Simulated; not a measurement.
**GaHNOSb: density, localisation and related maps**

The calculation's input:

```
crystal:
  periodic: [false, false, false]
  atoms:
    - symbol: Ga
      position_ang: [0.957147, -0.699769, 2.501151]
    - symbol: N
      position_ang: [-0.237307, -0.873781, -2.054473]
    - symbol: O
      position_ang: [-0.130985, -0.623124, 1.056801]
    - symbol: Sb
      position_ang: [-1.331248, -0.534991, -0.532503]
    - symbol: H
      position_ang: [0.754813, -1.042285, -1.834215]
basis:
  gaussian:
    orbitals: def2-TZVPD
hamiltonian:
  xc: {name: PBE0}
output: {forces: true, orbitals: {seedname: orbitals}}
```

Launched as:

```sh
dft run input.yaml --threads 1 --pin off --max-ram 2610MiB --events-out events.jsonl --progress --plain --runs-dir runs
```

Geometry: B3LYP-D3(BJ)/def2-SVP; core potentials replace the inner electrons of Sb.

These are results of isolated molecule in a Gaussian basis; Kohn-Sham density functional theory, functional PBE0, not measurements.

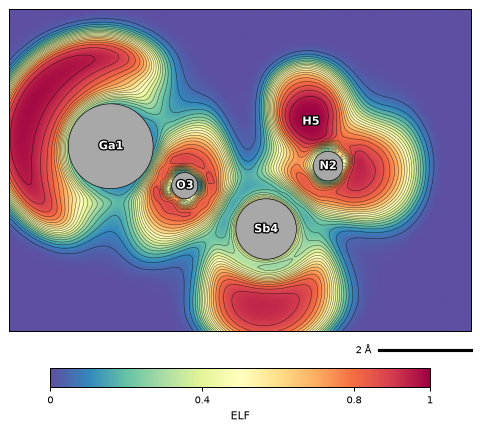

Figure 1. ELF on the molecular plane. Grey discs cover the atomic cores.

Q: What do the fields say about this system?

A: The section cuts through Ga, N, O, Sb and H sites. Ga–O (1.81 Å): the ELF peaks at about 0.85 in the valence shell of O, 0.6 Å from its nucleus, and is about 0.20 at the midpoint. Sb–N (1.90 Å): the ELF peaks at about 0.85 in the valence shell of N, 0.6 Å from its nucleus, and drops to about 0.20 between the two atoms. Sb–O (1.99 Å): the ELF peaks at about 0.80 in the valence shell of O, 0.5 Å from its nucleus, and drops to about 0.15 between the two atoms. N–H (1.03 Å): the ELF climbs to about 1 towards the hydrogen, as it does in any bond to H (an ordinary covalent bond to hydrogen). The ELF also peaks beside O3 and N2, away from the bonds: lone-pair regions.

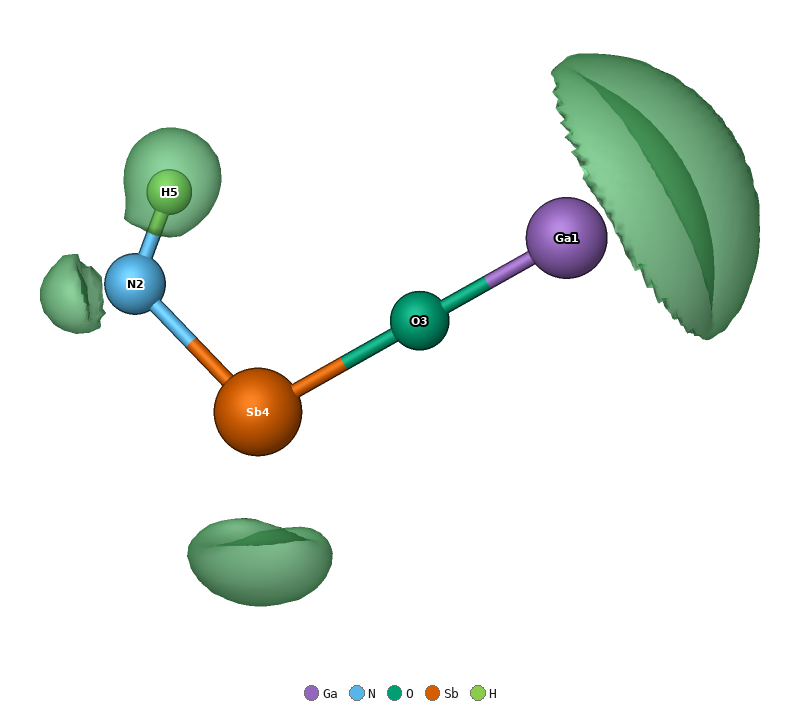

Figure 2. Isosurface of the ELF at 0.9 (green), seen at a tilt. Only the valence region is drawn (cores and ρ < 0.01 e/Å³ removed).

Q: What do the ELF domains correspond to?

A: The surface consists of one region around a hydrogen nucleus, one lobe on Ga, pointing away from the bonds (lone pairs), one lobe on N, pointing away from the bonds (lone pairs) and one lobe on Sb, pointing away from the bonds (lone pairs).

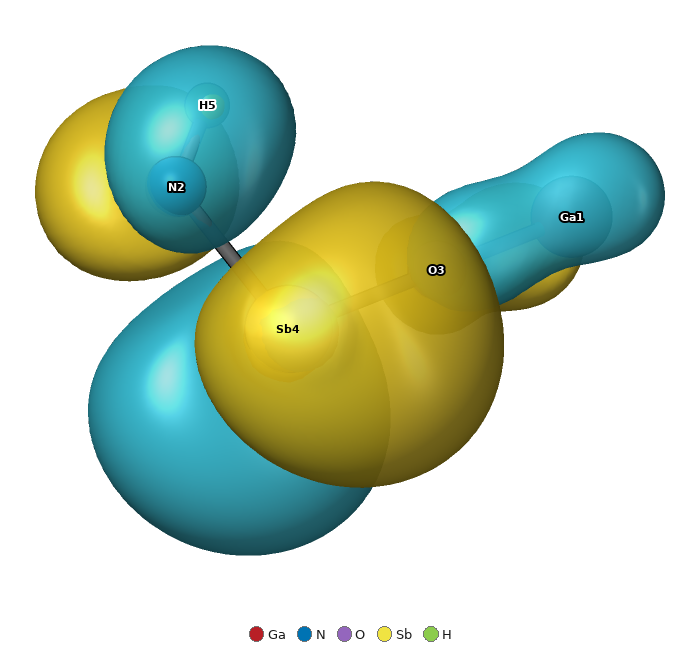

Figure 3. One frontier orbital at ±0.06 Å⁻³ᐟ² (yellow and cyan are the two phases), seen at a tilt.

Q: Which orbital is it: HOMO or LUMO?

A: The LUMO, at −2.48 eV. Its weight (Hirshfeld) is mainly on Sb4 (about 65 %) and N2 (about 25 %); it changes sign across the molecular plane (π type); π-antibonding (a node) across N2–Sb4.

Run time: the run behind this (5 atoms in its input) took 32 s on one thread of AMD EPYC (Zen 3). The host was shared with other jobs. The program was a development build.
